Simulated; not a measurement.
# TlTeIO2: complex band structure

Wanted: the relaxed cell of TlTeIO2, its band edges and its decay constants. It is built by putting Te for part of the O in the TlIO3 structure of space group R3m, with the volume rescaled by atomic radii. The parent structure comes from the Materials Project.

Main program and level: unnamed code; PBE DFT, plane waves, PAW files, in the first sound run; inputs show where later runs differ.

The structure was built from a prototype and need not be the compound's stable phase.

## Step 1: The starting structure

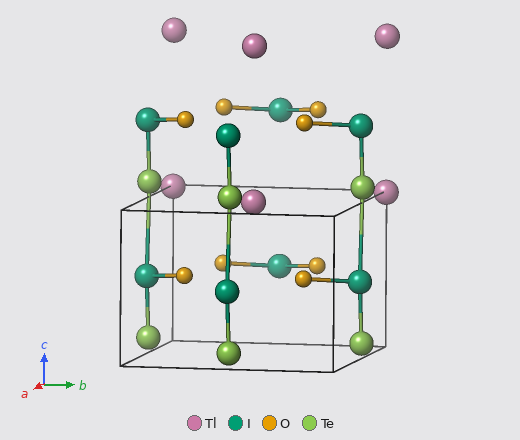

Start, viewed slightly off an axis; thallium pink, iodine teal, oxygen orange, tellurium green. 1×1×2 cells are drawn. This picture shows the conventional cell, with its axes. Some periodic images of atoms are drawn too.

## Step 2: Relaxing the new crystal

The substituted atoms don't fit the parent's cell, so cell and atoms relax together. A small smearing keeps the run stable in case the gap closes on the way.

input.yaml

```yaml
crystal:
  lattice:
    - [3.4085965103, 1.9679541128, 2.8727062861]
    - [-3.4085965103, 1.9679541128, 2.8727062861]
    - [0.0, -3.9359082256, 2.8727062861]
  atoms:
    - { symbol: Tl, position: [0.00875085, 0.00875085, 0.00875085] }
    - { symbol: I, position: [0.50186733, 0.50186733, 0.50186733] }
    - { symbol: O, position: [0.90328765, 0.46189709, 0.46189709] }
    - { symbol: O, position: [0.46189709, 0.90328765, 0.46189709] }
    - { symbol: Te, position: [0.46189709, 0.46189709, 0.90328765] }
kpoints:
  mp_grid: { grid: [4, 4, 4] }
scf:
  occupations: { method: gaussian, width: 0.03 }
hamiltonian:
  xc: pbe
output:
  forces: true
  stress: true
relax:
  f_tol: 0.02
  max_steps: 60
  cell: {}
```

On the command line:

```bash
$ dft run input.yaml --threads 2 --pin off --max-ram 4096MiB --backend cpu --events-out ev --progress --plain --runs-dir out
```

Numbers of over 12 decimals in the logs are rounded to 6 here.

Output:

```text
Engine: dft, aarch64-unknown-linux-gnu
Pseudopotentials: kind: paw
Pseudopotential: Tl, paw, valence charge 13, recommended cutoff 420 eV (normal), Tl.paw
Pseudopotential: I, paw, valence charge 17, recommended cutoff 420 eV (normal), I.paw
Pseudopotential: O, paw, valence charge 6, recommended cutoff 420 eV (normal), O.paw
Pseudopotential: Te, paw, valence charge 16, recommended cutoff 420 eV (normal), Te.paw
Functional definition: PBE
  parameter kappa = 0.804
  parameter beta = 0.066725
  exchange = pbe_x(kappa = kappa, mu = beta*pi^2/3)
  correlation = pbe_c(beta = beta)
Crystal: 5 atoms, lattice volume = 115.620 Å³
Basis set: ecut = 420 eV, 2253 PW (Γ), exchange–correlation on 72×72×72 points (8 copies of the dense FFT grid, shifted against one another)
Bands: 35, of which v1, the nominal top of the filled ones, is band 29 counted from 1 (28 counted from 0)
Symmetry: 2 space group operations
Space group: Cm (ITA 8), of the structure as read, at distance tolerance 4.9e-5 Å
k-points: 24 of 64 (time reversal used)
Non-local potential: Tl, projectors of the file, l = 0: 2, l = 1: 2, l = 2: 2, l = 3: 1
Non-local potential: I, projectors of the file, l = 0: 2, l = 1: 2, l = 2: 2, l = 3: 2
Non-local potential: O, projectors of the file, l = 0: 2, l = 1: 2, l = 2: 1
Non-local potential: Te, projectors of the file, l = 0: 2, l = 1: 2, l = 2: 2, l = 3: 2
PAW form: soft (Blöchl's): semilocal exchange-correlation on the pseudo side does not see the compensation charge
PAW one-centre angular grid: Tl, 590 points (default); XC on 64 Gauss nodes
PAW one-centre angular grid: I, 590 points (default); XC on 64 Gauss nodes
PAW one-centre angular grid: O, 110 points (default); XC on 64 Gauss nodes
PAW one-centre angular grid: Te, 590 points (default); XC on 64 Gauss nodes
Initial density: superposition of atomic densities (neutral atoms: chi_scale 0, normalization atom), corrected by the library's trained network
Initial wavefunctions: pseudopotential atomic-orbital guess
Functional: x = pbe(κ = 0.804, μ = 0.219515), c = pbe(β = 0.066725)
SCF iter   1: F=—  HF=-27059.130870 eV  |F-HF|=—  |Δ(HF+E_count)|=         —  Δρ=8.56e-3  dr2=1.34e-1  ethr=1.77e-3  ⟨swp⟩=9.0  Hψ=4846  notcnv=0
preconditioner: auto → Resta (q_TF=auto, 2.432 Å⁻¹)  ε∞=4.3  [insulator: Δε(μ)=0.797 eV  Ē_g=11.720 eV  σ=0.030 eV  W_gap=1.00  n_scr=26 (ndim 8)  ℏωp=21.3 eV  f_vac=0.052  D(μ)=0.00/eV (n_scr^D=0)  ε∞_Penn≈4.3]
SCF iter   2: F=—  HF=-27059.113209 eV  |F-HF|=—  |Δ(HF+E_count)|=   1.77e-2  Δρ=5.38e-3  dr2=2.47e-2  ethr=2.30e-4  ⟨swp⟩=3.0  Hψ=1383  notcnv=0  defer=29
SCF iter   3: F=—  HF=-27059.109745 eV  |F-HF|=—  |Δ(HF+E_count)|=   3.46e-3  Δρ=1.84e-3  dr2=6.75e-3  ethr=4.25e-5  ⟨swp⟩=2.4  Hψ=1184  notcnv=0  defer=29
SCF iter   4: F=—  HF=-27059.109180 eV  |F-HF|=—  |Δ(HF+E_count)|=   5.65e-4  Δρ=8.65e-4  dr2=1.72e-3  ethr=1.16e-5  ⟨swp⟩=1.3  Hψ=828  notcnv=0  defer=29
SCF iter   5: F=—  HF=-27059.109054 eV  |F-HF|=—  |Δ(HF+E_count)|=   1.26e-4  Δρ=2.02e-4  dr2=1.06e-4  ethr=2.97e-6  ⟨swp⟩=2.0  Hψ=1060  notcnv=0  defer=29
SCF iter   6: F=—  HF=-27059.109083 eV  |F-HF|=—  |Δ(HF+E_count)|=   2.94e-5  Δρ=4.82e-5  dr2=6.47e-6  ethr=1.82e-7  ⟨swp⟩=2.2  Hψ=1313  notcnv=0  defer=29
SCF iter   7: F=—  HF=-27059.109129 eV  |F-HF|=—  |Δ(HF+E_count)|=   4.53e-5  Δρ=1.66e-5  dr2=5.71e-7  ethr=1.11e-8  ⟨swp⟩=2.0  Hψ=1317  notcnv=0  defer=29
SCF iter   8: F=-27059.109129 eV  HF=-27059.109129 eV  |F-HF|=3.95e-8  |Δ(HF+E_count)|=   7.94e-7  Δρ=5.20e-6  dr2=4.23e-8  ethr=1.72e-10  ⟨swp⟩=5.6  Hψ=3292  notcnv=0
SCF 1 converged in 8 iterations: F = -27059.109129 eV  dr2 = 4.23e-8
  greatest PAW one-centre occupation: 1.000 electrons in one spin orbital (limit 2), on the Te atom at site 4 (counted from 0), in its partial waves of l = 2
relax step   1: F+E_penalty+E_count = -27059.10912950 eV  Δ(F+E_penalty+E_count) = +0.000e0 eV  max|allowed force component| = 2.772e1 eV/Å  Δτ_max = 0.0000 Å  P = +31.429 GPa  Ω = 115.620 Å³  (8 SCF iters, dr2 threshold 1.00e-7 eV, accepted)
Crystal: 5 atoms, lattice volume = 118.039 Å³
Basis set: ecut = 420 eV, 2315 PW (Γ), exchange–correlation on 72×72×72 points (8 copies of the dense FFT grid, shifted against one another)
Initial density: handed on by an earlier stage of this run
Initial wavefunctions: those handed on with the density
iter 1 solved again at ethr=8.45e-4 eV; its pass at ethr=3.10e-3 eV (dr2=4.90e-1 eV) is discarded
SCF iter   1: F=—  HF=-27065.067786 eV  |F-HF|=—  |Δ(HF+E_count)|=         —  Δρ=1.66e-2  dr2=4.88e-1  ethr=8.45e-4  ⟨swp⟩=1.0  Hψ=5448  notcnv=0
preconditioner: auto → Kerker (q_TF=auto, 2.424 Å⁻¹)  [metal: Δε(μ)=0.025 eV  Ē_g=11.287 eV  σ=0.030 eV  W_gap=0.45  n_scr=26 (ndim 8)  ℏωp=21.1 eV  f_vac=0.059  D(μ)=0.98/eV (n_scr^D=0)]
SCF iter   2: F=—  HF=-27064.993156 eV  |F-HF|=—  |Δ(HF+E_count)|=   7.46e-2  Δρ=9.42e-3  dr2=1.81e-1  ethr=8.42e-4  ⟨swp⟩=2.3  Hψ=992  notcnv=0
SCF iter   3: F=—  HF=-27064.964842 eV  |F-HF|=—  |Δ(HF+E_count)|=   2.83e-2  Δρ=5.29e-3  dr2=5.04e-2  ethr=3.12e-4  ⟨swp⟩=3.1  Hψ=1537  notcnv=0  defer=5
SCF iter   4: F=—  HF=-27064.955659 eV  |F-HF|=—  |Δ(HF+E_count)|=   9.18e-3  Δρ=1.96e-3  dr2=7.08e-3  ethr=8.69e-5  ⟨swp⟩=3.0  Hψ=1495  notcnv=0  defer=36
SCF iter   5: F=—  HF=-27064.954690 eV  |F-HF|=—  |Δ(HF+E_count)|=   9.69e-4  Δρ=7.13e-4  dr2=1.96e-3  ethr=1.22e-5  ⟨swp⟩=2.0  Hψ=1108  notcnv=0  defer=36
SCF iter   6: F=—  HF=-27064.954528 eV  |F-HF|=—  |Δ(HF+E_count)|=   1.61e-4  Δρ=2.29e-4  dr2=1.25e-4  ethr=3.37e-6  ⟨swp⟩=2.0  Hψ=1037  notcnv=0  defer=36
SCF iter   7: F=—  HF=-27064.954633 eV  |F-HF|=—  |Δ(HF+E_count)|=   1.05e-4  Δρ=9.22e-5  dr2=2.15e-5  ethr=2.15e-7  ⟨swp⟩=2.0  Hψ=1355  notcnv=0  defer=36
SCF iter   8: F=—  HF=-27064.954650 eV  |F-HF|=—  |Δ(HF+E_count)|=   1.72e-5  Δρ=3.69e-5  dr2=4.26e-6  ethr=3.71e-8  ⟨swp⟩=2.5  Hψ=1417  notcnv=0  defer=36
SCF iter   9: F=—  HF=-27064.954653 eV  |F-HF|=—  |Δ(HF+E_count)|=   2.23e-6  Δρ=1.88e-5  dr2=1.02e-6  ethr=7.35e-9  ⟨swp⟩=2.0  Hψ=1380  notcnv=0  defer=36
SCF iter  10: F=-27064.954653 eV  HF=-27064.954653 eV  |F-HF|=1.11e-8  |Δ(HF+E_count)|=   4.33e-7  Δρ=7.60e-6  dr2=1.45e-7  ethr=8.62e-10  ⟨swp⟩=5.0  Hψ=3082  notcnv=0
SCF 2 converged in 10 iterations: F = -27064.954653 eV  dr2 = 1.45e-7
  greatest PAW one-centre occupation: 0.999 electrons in one spin orbital (limit 2), on the I atom at site 1 (counted from 0), in its partial waves of l = 2
[...]
relax step  23: F+E_penalty+E_count = -27067.41351640 eV  Δ(F+E_penalty+E_count) = -7.057e-5 eV  max|allowed force component| = 2.330e-2 eV/Å  Δτ_max = 0.0030 Å  P = -0.026 GPa  Ω = 144.465 Å³  energy of the carried Pulay correction = -2.151e-2 eV  (6 SCF iters, dr2 threshold 3.62e-8 eV, accepted)
relax step  24: F+E_penalty+E_count = -27067.41387671 eV  Δ(F+E_penalty+E_count) = -3.603e-4 eV  max|allowed force component| = 2.746e-3 eV/Å  Δτ_max = 0.0015 Å  P = +0.003 GPa  Ω = 144.315 Å³  energy of the carried Pulay correction = -2.118e-2 eV  (6 SCF iters, dr2 threshold 3.39e-8 eV, accepted)
relax step  25: F+E_penalty+E_count = -27067.46145452 eV  Δ(F+E_penalty+E_count) = -4.758e-2 eV  max|allowed force component| = 6.981e-3 eV/Å  Δτ_max = 0.0000 Å  P = +0.246 GPa  Ω = 144.315 Å³  stress off target by 7.81e-1 GPa  SCF on the basis re-selected at this cell (its energy is not comparable with the rows above)  (8 SCF iters)
relax step  26: F+E_penalty+E_count = -27067.46689099 eV  Δ(F+E_penalty+E_count) = -5.436e-3 eV  max|allowed force component| = 1.507e-1 eV/Å  Δτ_max = 0.0871 Å  P = -0.075 GPa  Ω = 145.545 Å³  energy of the carried Pulay correction = -1.994e-3 eV  (7 SCF iters, dr2 threshold 5.00e-7 eV, accepted)
relax step  27: F+E_penalty+E_count = -27067.45870704 eV  Δ(F+E_penalty+E_count) = +8.184e-3 eV  max|allowed force component| = 1.895e-1 eV/Å  Δτ_max = 0.0592 Å  P = -0.108 GPa  Ω = 147.018 Å³  energy of the carried Pulay correction = -4.468e-3 eV  (7 SCF iters, dr2 threshold 5.00e-7 eV, rejected (line search))
relax step  28: F+E_penalty+E_count = -27067.47047593 eV  Δ(F+E_penalty+E_count) = -3.585e-3 eV  max|allowed force component| = 6.036e-2 eV/Å  Δτ_max = 0.0353 Å  P = -0.015 GPa  Ω = 146.236 Å³  energy of the carried Pulay correction = -3.137e-3 eV  (11 SCF iters, accepted)
relax step  29: F+E_penalty+E_count = -27067.47125890 eV  Δ(F+E_penalty+E_count) = -7.830e-4 eV  max|allowed force component| = 2.374e-2 eV/Å  Δτ_max = 0.0209 Å  P = +0.017 GPa  Ω = 145.822 Å³  energy of the carried Pulay correction = -2.621e-3 eV  (6 SCF iters, dr2 threshold 2.28e-7 eV, accepted)
relax step  30: F+E_penalty+E_count = -27067.47120256 eV  Δ(F+E_penalty+E_count) = +5.635e-5 eV  max|allowed force component| = 8.595e-3 eV/Å  Δτ_max = 0.0072 Å  P = -0.014 GPa  Ω = 145.906 Å³  energy of the carried Pulay correction = -2.735e-3 eV  (6 SCF iters, dr2 threshold 3.52e-8 eV, accepted)
relax step  31: F+E_penalty+E_count = -27067.47652584 eV  Δ(F+E_penalty+E_count) = -5.323e-3 eV  max|allowed force component| = 7.581e-3 eV/Å  Δτ_max = 0.0000 Å  P = +0.018 GPa  Ω = 145.906 Å³  stress off target by 1.19e-1 GPa  SCF on the basis re-selected at this cell (its energy is not comparable with the rows above)  (8 SCF iters)
relax step  32: F+E_penalty+E_count = -27067.47640358 eV  Δ(F+E_penalty+E_count) = +1.223e-4 eV  max|allowed force component| = 8.034e-3 eV/Å  Δτ_max = 0.0127 Å  P = -0.020 GPa  Ω = 146.299 Å³  energy of the carried Pulay correction = -6.020e-4 eV  (7 SCF iters, dr2 threshold 3.54e-8 eV, accepted)
relax step  33: F+E_penalty+E_count = -27067.47657380 eV  Δ(F+E_penalty+E_count) = -1.702e-4 eV  max|allowed force component| = 3.078e-2 eV/Å  Δτ_max = 0.0135 Å  P = -0.057 GPa  Ω = 146.366 Å³  energy of the carried Pulay correction = -7.669e-4 eV  (7 SCF iters, dr2 threshold 1.80e-8 eV, accepted)
relax step  34: F+E_penalty+E_count = -27067.47673204 eV  Δ(F+E_penalty+E_count) = -1.582e-4 eV  max|allowed force component| = 4.524e-3 eV/Å  Δτ_max = 0.0052 Å  P = -0.014 GPa  Ω = 146.285 Å³  energy of the carried Pulay correction = -7.042e-4 eV  (6 SCF iters, dr2 threshold 5.92e-8 eV, accepted)
iter 1 solved again at ethr=8.27e-7 eV; its pass at ethr=3.10e-3 eV (dr2=4.80e-4 eV) is discarded
SCF iter   1: F=—  HF=-27067.475599 eV  |F-HF|=—  |Δ(HF+E_count)|=         —  Δρ=1.93e-4  dr2=1.81e-6  ethr=8.27e-7  ⟨swp⟩=3.8  Hψ=6671  notcnv=0
preconditioner: auto → Resta (q_TF=auto, 2.338 Å⁻¹)  ε∞=4.0  [insulator: Δε(μ)=1.263 eV  Ē_g=10.979 eV  σ=0.030 eV  W_gap=1.00  n_scr=32 (ndim 8)  ℏωp=18.9 eV  f_vac=0.131  D(μ)=0.00/eV (n_scr^D=0)  ε∞_Penn≈4.0]
SCF iter   2: F=—  HF=-27067.477103 eV  |F-HF|=—  |Δ(HF+E_count)|=   1.50e-3  Δρ=9.75e-5  dr2=5.10e-7  ethr=3.13e-9  ⟨swp⟩=3.0  Hψ=1523  notcnv=0
SCF iter   3: F=—  HF=-27067.477630 eV  |F-HF|=—  |Δ(HF+E_count)|=   5.27e-4  Δρ=2.37e-5  dr2=2.73e-7  ethr=8.80e-10  ⟨swp⟩=2.0  Hψ=1309  notcnv=0
SCF iter   4: F=—  HF=-27067.477652 eV  |F-HF|=—  |Δ(HF+E_count)|=   2.18e-5  Δρ=2.53e-6  dr2=3.08e-9  ethr=4.70e-10  ⟨swp⟩=2.0  Hψ=1258  notcnv=0
SCF iter   5: F=—  HF=-27067.477652 eV  |F-HF|=—  |Δ(HF+E_count)|=   2.27e-7  Δρ=6.15e-7  dr2=6.74e-10  ethr=5.31e-12  ⟨swp⟩=2.0  Hψ=1416  notcnv=0
SCF iter   6: F=—  HF=-27067.477652 eV  |F-HF|=—  |Δ(HF+E_count)|=   2.44e-9  Δρ=1.80e-7  dr2=1.18e-10  ethr=1.16e-12  ⟨swp⟩=2.0  Hψ=1200  notcnv=0
SCF iter   7: F=-27067.477652 eV  HF=-27067.477652 eV  |F-HF|=7.28e-12  |Δ(HF+E_count)|=  2.00e-10  Δρ=5.84e-8  dr2=1.14e-11  ethr=1.00e-12  ⟨swp⟩=5.0  Hψ=3143  notcnv=0
SCF 35 converged in 7 iterations: F = -27067.477652 eV  dr2 = 1.14e-11
relax step  35: F+E_penalty+E_count = -27067.47765206 eV  Δ(F+E_penalty+E_count) = -9.200e-4 eV  max|allowed force component| = 4.620e-3 eV/Å  Δτ_max = 0.0000 Å  P = -0.009 GPa  Ω = 146.285 Å³  stress off target by 3.25e-2 GPa  SCF on the basis re-selected at this cell (its energy is not comparable with the rows above)  (7 SCF iters)
basis re-selected at this cell: Δ(F+E_penalty+E_count) = -9.200e-4 eV, ΔP = +0.005 GPa vs the last step (what re-selecting the basis moved, of the pressure what is left beyond the Pulay correction that the steps carried, after the strain that the cell walked since its last selection, with what the two solves' SCF thresholds leave and, on support functions, any second-order correction that the steps lacked; it is no m [...]
SCF converged after 7 iterations
Free energy (F): -27067.477652 eV
Harris-Foulkes:  -27067.477652 eV  (|F-HF|=7.28e-12)
Internal energy: -27067.477652 eV  (E = F + TS)
E sigma→0 (E₀):  -27067.477652 eV
Fermi energy:    5.527332 eV
--- Per-component energies (eV) ---
  E_band       = -828.065277
  E_kinetic    = 1047.373391
  E_local      = -5947.496498  (includes V_loc(G=0)·N_el)
  E_nonlocal   = 12.346713
  E_hartree    = 2876.703072
  E_xc         = -628.724802
  E_vxc        = -559.974063  (∫ρ·V_xc dr)
  E_paw        = -19954.592526  (= ΣΔE_a)
  E_vpaw       = -1133.725727  (= ΣTr[D̂ρ^β])
  E_aug_tail   = 0.004671  (compensation charges beyond the density's cutoff)
  E_ewald      = -4473.091672
  E_smearing   = -0.000000  (= −TS)
  E_closure    = -0.000000  (closes the sum)
  Σ components = -27067.477652   (vs F -27067.477652, Δ=0.00e0)
--- Forces (eV/Å), atoms counted from 1 ---
  atom   1  Tl     0.00000000    -0.00115804    -0.00019170
  atom   2  I      0.00000000     0.00180538     0.00168191
  atom   3  O     -0.00040730    -0.00263191    -0.00058134
  atom   4  O      0.00040730    -0.00263191    -0.00058134
  atom   5  Te     0.00000000     0.00462085    -0.00033024
  max |Σ_I F_I| component: 4.38e-6 eV/Å
--- Stress (GPa, compression-positive) ---
       -0.018238      -0.000000       0.000000
       -0.000000      -0.027258      -0.016517
        0.000000      -0.016517       0.019895
  P = ⅓ Tr σ = -0.0085 GPa (-0.085 kbar)
--- Relaxed structure (31 steps of the walk, 29 accepted, 4 SCFs on fresh bases) ---
  F+E_penalty+E_count = -27067.47765206 eV   max|allowed force component| = 4.620e-3 eV/Å   (the final SCF, on the basis selected at the relaxed cell)
  cell:  # Å, volume = 146.2847 Å³
    - [3.306064, 1.728199, 2.899567]
    - [-3.306064, 1.728199, 2.899567]
    - [0.0, -5.192815, 4.089103]
  atoms:
    - { symbol: Tl, position: [0.0035225, 0.0035225, 0.129232] }
    - { symbol: I, position: [0.491579, 0.491579, 0.507128] }
    - { symbol: O, position: [0.860454, 0.431489, 0.397174] }
    - { symbol: O, position: [0.431489, 0.860454, 0.397174] }
    - { symbol: Te, position: [0.550655, 0.550655, 0.906993] }
```

Run time: 2.7 min. Hardware: 2 threads of Arm Neoverse V2, shared host; peak memory 0.44 GiB; 5.2 min of CPU time.

Step by step (22 of 35):

```tsv
step	energy less that of the first step (eV)	largest force component (eV/Å)	pressure (GPa)	volume (Å³)
1	0.0000	27.7199	31.43	115.62
3	-7.0384	2.0846	6.16	124.12
4	-7.6513	0.8907	4.45	130.66
6	-7.9890	0.4597	0.56	135.41
7	-8.0043	0.1890	-0.07	135.30
9	-8.0139	0.0674	0.03	133.16
11	-8.0146	0.0066	-0.02	133.17
12*	-8.1874	0.0279	1.46	133.17
14	-8.2631	0.1349	0.29	139.13
16	-8.2798	0.2545	-0.36	141.56
17	-8.2889	0.2034	-0.22	142.63
19	-8.3040	0.1064	0.10	143.66
20	-8.3045	0.0722	0.12	143.82
22	-8.3043	0.0241	-0.02	144.45
24	-8.3047	0.0027	0.00	144.32
25*	-8.3523	0.0070	0.25	144.32
27	-8.3496	0.1895	-0.11	147.02
29	-8.3621	0.0237	0.02	145.82
30	-8.3621	0.0086	-0.01	145.91
32	-8.3673	0.0080	-0.02	146.30
33	-8.3674	0.0308	-0.06	146.37
35*	-8.3685	0.0046	-0.01	146.28
```

Relaxation steps marked * repeat the geometry before them on a plane-wave basis chosen anew for their cell, so energy and pressure can jump there. Other such steps can lie between the rows shown. Relaxation steps 10, 27 were tried and not accepted.

Forces are held to the 2 operations that the run works with; a distortion that breaks them can't arise in this run.

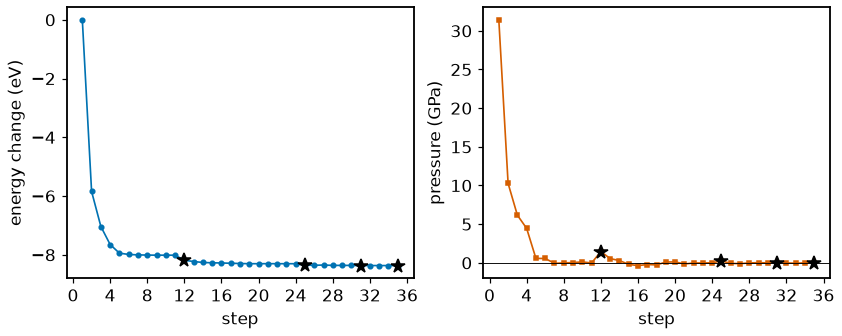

Energy and pressure along the relaxation. Stars mark steps on a basis chosen anew.

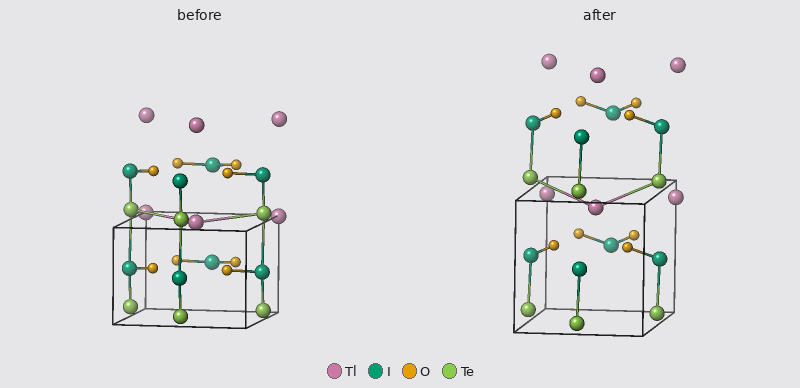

Before and after, at one scale. Bonds to atoms that aren't drawn are left out.

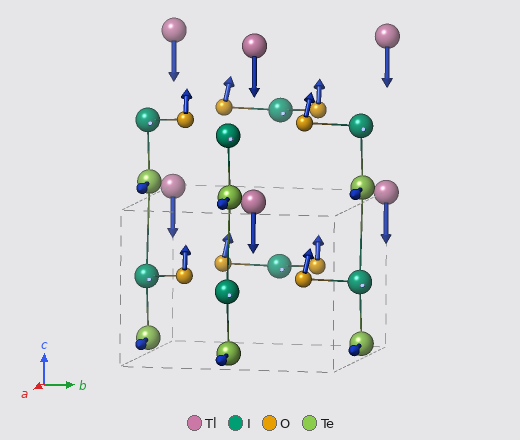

Displacements in the relaxation, exaggerated, measured against the changing cell; the longest in the cell stands for 0.79 Å. 1×1×2 conventional cells are drawn. Some periodic images of atoms are drawn too.

```tsv
cell as run	before	after	change
a (Å)	4.873	4.725	-3.0 %
b (Å)	4.873	4.725	-3.0 %
c (Å)	4.873	6.610	+35.6 %
α (°)	88.78	84.70	-4.6 %
β (°)	88.78	84.70	-4.6 %
γ (°)	88.78	88.81	+0.0 %
volume (Å³/atom)	23.12	29.26	+26.5 %
```

The atoms that moved most (Å, as changes of fractional coordinates times the final cell):

```tsv
atom	dx	dy	dz	length
Tl1	0.000	-0.644	0.462	0.793
Te5	0.000	0.288	0.530	0.603
O3	-0.041	0.210	-0.477	0.523
O4	0.041	0.210	-0.477	0.523
I2	0.000	-0.063	-0.038	0.074
```

The relaxed structure:

```xyz
5
Lattice="3.3061 1.7282 2.8996 -3.3061 1.7282 2.8996 0.0000 -5.1928 4.0891" Properties=species:S:1:pos:R:3 pbc="T T T"
Tl    0.0000   -0.6589    0.5489
I     0.0000   -0.9343    4.9244
O     1.4182    0.1703    5.3702
O    -1.4182    0.1703    5.3702
Te    0.0000   -2.8066    6.9021
```

Numbers from this step:

```
free energy  : -27067.4777 eV
Fermi energy : 5.527 eV
pressure     : -0.008534 GPa
```

The largest force component on a free atom ends at 0.0046 eV/Å.

(Part 1 of 3 ends here.)

[Logs are printed without paths, hosts, clocks, repeated set-up lines and the standing remarks that a program may print on its own settings, such as how far it seeks lower states.]

[Hosts, paths, dates, database ids (printed as entryN), source tags and the programs' standing remarks are cut or masked in the printed files.]
